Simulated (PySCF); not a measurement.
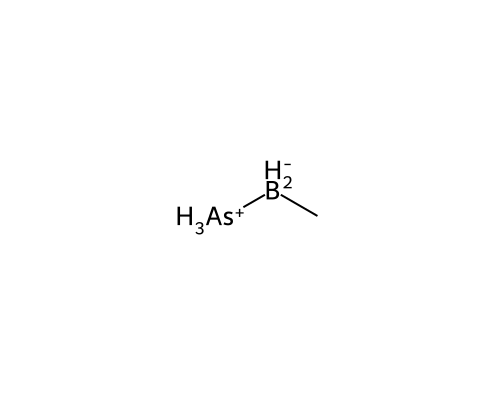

The geometry was computed by an optimisation with GFN2-xTB. No frequency run is at hand to confirm it as a minimum. Level of theory: ωB97X-D/def2-SVPD, gas phase (PySCF 2.14.0). Excitations: vertical, linear response.

What does the calculation give?

The species is CH₈AsB (`C[BH2-][AsH3+]`).
- dipole moment: 3.34 D
- HOMO energy (Kohn–Sham orbital): −10.15 eV
- LUMO energy (Kohn–Sham orbital): 1.66 eV
- HOMO–LUMO gap: 11.80 eV
- mean static polarisability: 64.2 bohr³
- lowest vertical singlet excitation: 7.51 eV
- its oscillator strength: 0.012
- brightest of the 8 lowest singlets: 7.69 eV
- its oscillator strength: 0.08

The geometry is semi-empirical. Around As, B such bond lengths and angles can be off by a tenth of an ångström or more and by several degrees, and values that hang on the shape move with them.

The TDDFT wB97X-D/def2-SVPD run behind this (11 atoms in its input) took 14 s (wall time) on one thread (processor not recorded).
